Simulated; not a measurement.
# CF2+ (quartet): inputs that go wrong

4 inputs are run for CF2+ (quartet) as typed; the log has to tell whether the result can be used and what must change.

Method: the settings change from run to run; program: unnamed code, Gaussian basis.

25 further runs of the same task are left out: 10 that didn't finish, 15 set aside as unsound or not needed.

## (1) The geometry

The geometry is a PBE0/def2-TZVP stationary point (not a proven minimum) of the parent state, kept for this charge and spin.

3 atoms, charge 1, spin multiplicity 4.

Atoms are counted from 1 here; the program's logs count them from 0.

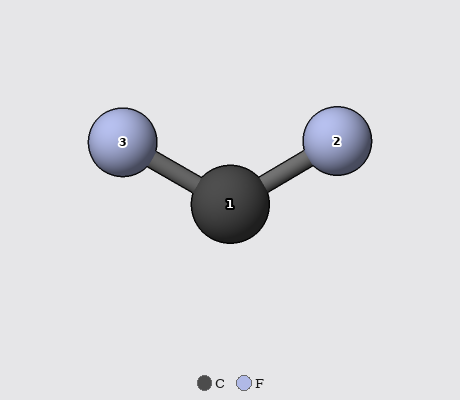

The geometry (carbon dark grey, fluorine light blue); atoms are numbered from 1 in the order of the file.

## (2) Input 1

Input file in.yaml:

```yaml
crystal:
  periodic: [false, false, false]
  atoms:
    - {symbol: C, position_ang: [0.000000, -0.500907, 0.000000]}
    - {symbol: F, position_ang: [0.000000, 0.158336, -1.130366]}
    - {symbol: F, position_ang: [0.000000, 0.158336, 1.130366]}
basis:
  gaussian: {orbitals: cc-pVDZ}
total_charge: 1
magnetization: {spin_polarized: false, initial_magnetization: 3}
hamiltonian: {xc: {name: PBE0}, pseudopotentials: {relativity: scalar}}
correlation: {method: ccsd_t, electrons: outside_noble_gas}
accuracy: high
scf: {max_iter: 3}
output: {forces: true}
```

Started as:

```console
> dft run in.yaml --threads 1 --pin off --events-out ev --progress --plain --max-ram 2393MiB
```

What it wrote:

```text
Error: invalid value for `basis.gaussian`: such a run doesn't read scf.max_iter; remove what it names
```

Wall time 0.03 s (1 thread of Arm Neoverse V2, shared host).

**Diagnosis.** The run was refused. The input holds a key that the program doesn't read here. Fix: remove it or spell it as the reference does.

## (3) Input 2

Input file in.yaml:

```yaml
crystal:
  periodic: [false, false, false]
  atoms:
    - {symbol: C, position_ang: [0.000000, -0.500907, 0.000000]}
    - {symbol: F, position_ang: [0.000000, 0.158336, -1.130366]}
    - {symbol: F, position_ang: [0.000000, 0.158336, 1.130366]}
basis:
  gaussian: {orbitals: cc-pVDZ}
total_charge: 1
magnetization: {spin_polarized: true, initial_magnetization: 4}
hamiltonian: {xc: hf}
output: {forces: true, orbitals: {seedname: orbitals}}
```

The command is unchanged.

What it wrote:

```text
Error: a molecule whose nuclei and cores have a total charge of 24 cannot have a net charge of 1 together with 4 unpaired electrons
```

Run time: 0.03 s. Hardware: 1 thread of Arm Neoverse V2, shared host.

**Diagnosis.** The run was refused. The number of unpaired electrons doesn't fit the electron count. Cure: make charge and initial_magnetization agree.

## (4) Input 3

Input file in.yaml:

```yaml
crystal:
  periodic: [false, false, false]
  atoms:
    - {symbol: C, position_ang: [0.000000, -0.500907, 0.000000]}
    - {symbol: F, position_ang: [0.000000, 0.158336, -1.130366]}
    - {symbol: F, position_ang: [0.000000, 0.158336, 1.130366]}
basis:
  gaussian: {orbitals: def2-SVP}
total_charge: 1
magnetization: {spin_polarized: false, initial_magnetization: 3}
correlation: {active_space: {window: {electrons: 5, orbitals: 5}, states: [{multiplicity: 4, weights: [1, 1]}], root: 2}}
```

Launched as before.

What it wrote:

```text
Error: the active space averages no state 2, counted from zero
```

It took 0.03 s on 1 thread of Arm Neoverse V2, shared host.

Diagnosis: The run was refused. The root asked for lies beyond the states averaged. Fix: average more states or name a lower root.

## (5) Input 4

Input file in.yaml:

```yaml
crystal:
  periodic: [false, false, false]
  atoms:
    - {symbol: C, position_ang: [0.000000, -0.500907, 0.000000]}
    - {symbol: F, position_ang: [0.000000, 0.158336, -1.130366]}
    - {symbol: F, position_ang: [0.000000, 0.158336, 1.130366]}
basis:
  gaussian: {orbitals: STO-3G}
total_charge: 1
magnetization: {spin_polarized: false, initial_magnetization: 3}
correlation: {active_space: {window: {electrons: 5, orbitals: 5}, places: [1, 2]}}
accuracy: high
scf: {lower_state_search: off}
```

Launched as before.

What it wrote:

```text
Error: invalid value for `correlation.active_space`: name one of window, places and ras
```

Run time: 0.03 s. Hardware: 1 thread of Arm Neoverse V2, shared host.

**Diagnosis.** The run was refused. The active space is defined twice. Cure: keep one definition.

## (6) Summary

| input | level | ended | cause | time |
| --- | --- | --- | --- | --- |
| 1 | CCSD(T)/cc-pVDZ | refused | the input holds a key that the program doesn't read here | 0.03 s |
| 2 | HF/cc-pVDZ | refused | the number of unpaired electrons doesn't fit the electron count | 0.03 s |
| 3 | CASSCF(5,5)/def2-SVP | refused | the root asked for lies beyond the states averaged | 0.03 s |
| 4 | CASSCF(5,5)/STO-3G | refused | the active space is defined twice | 0.03 s |

4 refused.
